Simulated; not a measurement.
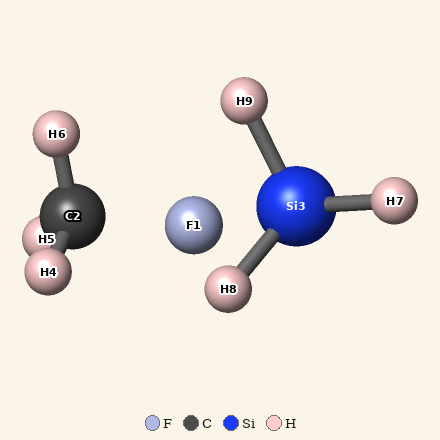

The system is the reacting system CH6FSi (fragments CH₃F + H₃Si where the first distance is long, FH₃Si + CH₃ where the second is long), spin multiplicity 2; the picture shows the reference structure. The first coordinate is: distance F1–Si3 (bond that forms); the second: distance F1–C2 (bond that breaks). Relaxed at each point: all other coordinates. The scan uses a 10 × 10 grid. Points are written as (first, second). All energies are given in kJ/mol relative to the lowest grid point. Energies and slopes of some neighbouring points disagree (a jump in structure or state, or too coarse a mesh). All numbers below come from UKS r2SCAN-D4/def2-SVP.

Its coordinates:

```yaml
atoms:
  - { symbol: F, position_ang: [0.4292, -0.4332, -0.8083] }
  - { symbol: C, position_ang: [-0.5659, 0.6123, -1.3525] }
  - { symbol: Si, position_ang: [0.7595, -0.8190, 1.2767] }
  - { symbol: H, position_ang: [-1.5262, 0.3692, -0.8868] }
  - { symbol: H, position_ang: [-0.5584, 0.4665, -2.4365] }
  - { symbol: H, position_ang: [-0.1680, 1.5830, -1.0407] }
  - { symbol: H, position_ang: [1.2833, -1.4125, 2.5688] }
  - { symbol: H, position_ang: [-0.7262, -1.0107, 1.3258] }
  - { symbol: H, position_ang: [1.0724, 0.6444, 1.3534] }
```

Range: distance F1–Si3 (bond that forms) from 1.539 to 3.339 Å; distance F1–C2 (bond that breaks) from 1.224 to 2.724 Å.

Question: What landscape does the calculation give?

Answer: The lowest grid point is at (1.654 Å, 2.724 Å). It lies in a valley that leaves the map towards separated partners. Some other grid points that lie below all their computed neighbours, which need not make them true minima: (3.093 Å, 1.320 Å) (126 kJ/mol higher). The highest grid point, (1.539 Å, 1.224 Å), lies 509 kJ/mol above the lowest.

```csv
"second ↓, first →",1.539,1.654,1.814,1.995,2.192,2.402,2.623,2.854,3.093,3.339
2.724,14,0,39,116,206,292,365,418,453,477
2.519,21,6,44,119,207,289,356,403,436,457
2.320,35,19,55,127,210,284,342,383,410,427
2.128,63,45,77,142,215,276,321,351,373,384
1.943,112,90,113,165,218,259,287,305,309,313
1.768,191,159,165,190,214,230,233,235,237,241
1.604,295,247,216,197,185,176,171,170,172,174
1.453,379,290,220,178,153,138,130,127,127,129
1.320,431,329,247,195,162,142,131,127,126,127
1.224,509,402,313,255,217,194,181,175,173,174
```

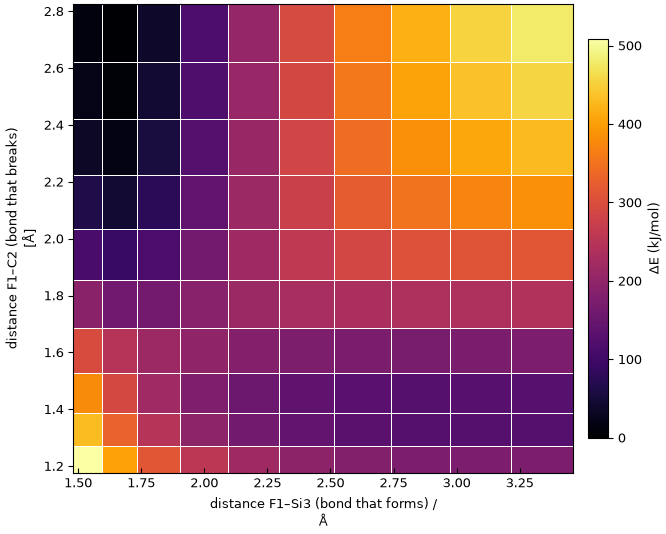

In the figure: one coloured cell a grid point.

Each point was launched as `dft run input.yaml --threads 1 --pin off --max-ram 2560MiB --backend cpu --events-out ev --progress --plain --runs-dir out`. Time for the 100 points that were run: 33 min on 1 thread of Intel(R) Xeon(R) 6975P-C (Granite Rapids), with other jobs on the host.
